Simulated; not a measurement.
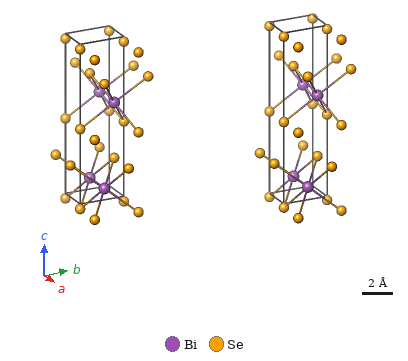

Two geometries of a crystal of BiSe₂ (built on the SnS2-186 type type), drawn at one scale. One is the start of a relaxation, the other its converged end. A ball-and-stick model of the cell of the calculation, repeated 2 × 1 × 1 with one cell outlined, seen slightly off an axis.

The calculation used DFT, r2SCAN+rVV10, plane waves, PAW. Set-up: plane-wave cutoff 500 eV; k-point mesh 6 × 6 × 2; occupations fermi dirac; smearing width 0.03 eV; no spin polarisation; cell and atoms relaxed; force threshold 0.01 eV/Å; at most 120 steps.

**Which one is relaxed?**

The right one is the relaxed one. The energy falls by 9.8 meV per atom in 5 accepted moves (6 points after the start). The largest force component goes from 0.26 to 0.0096 eV/Å. Pressure: 1.00 GPa at the start and −0.02 GPa at the end. The SCF was repeated once at an unchanged geometry on a basis and grid sized afresh for the cell, which shifted the energy by 0.2 meV per atom at most. The largest moves relative to the cell, 0.12 Å, are those of Se atoms. By element the largest moves are Se 0.12 Å, Bi 0.01 Å. The volume changes by +4.1 %, with a = b 4.094 → 4.037 Å (−1.4 %), c 10.947 → 11.716 Å (+7.0 %). Near-neighbour distances that change, for instance: Bi–Se 2.927 → 2.901 Å, Bi–Se 2.902 → 2.884 Å. The space group stays P6_3mc (No. 186).

Run time: the r2SCAN+rVV10 relaxation behind this (6 atoms in its input) needed 3.1 min on 2 threads of Intel Xeon Platinum 8259CL (Skylake/Cascade Lake), with a peak memory of 1 GiB. Launch command: `dft run input.yaml --threads 2 --pin off --max-ram 2211MiB --backend cpu --events-out ev --progress --plain --runs-dir out`. The host was shared, and the program was a development build.
